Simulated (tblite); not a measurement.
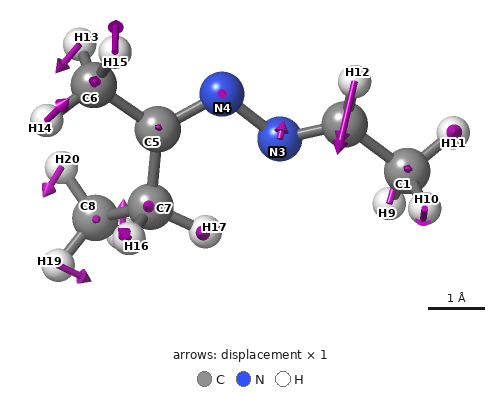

This is a relaxation of C6H12N2. The starting structure is drawn; purple arrows show the displacements, at their true length. The two geometries are superimposed by the best rigid fit.

The picture is a ball-and-stick view, seen from a free direction.

All numbers below come from tblite 0.8.0, GFN2-xTB geometry optimisation, gas phase. 

**Atoms of which element are displaced furthest, and by how much?**

Hydrogen: up to 1.42 Å, against 0.41 Å for carbon.

**Describe the change and its energy.**

An H atom moves most after the best rigid fit: 1.42 Å. Largest moves by element: H 1.42 Å, C 0.41 Å, N 0.35 Å. Near-neighbour distances that change, for instance: N–N 1.418 → 1.298 Å, C–N 1.317 → 1.265 Å, C–H 1.132 → 1.086 Å, C–C 1.469 → 1.509 Å. Among the angles between lasting bonds that change: N–N–C 113.1° → 129.7°, C–N–N 114.9° → 127.6°, C–C–C 122.9° → 117.9°. Among other motions, groups turn about N–N by about 50°, C–C by about 50°, C–C by about 40°. The energy falls by 0.849 eV in 154 geometry steps. The run took 0.86 s on 1 thread of Arm Neoverse V2, on a shared host.
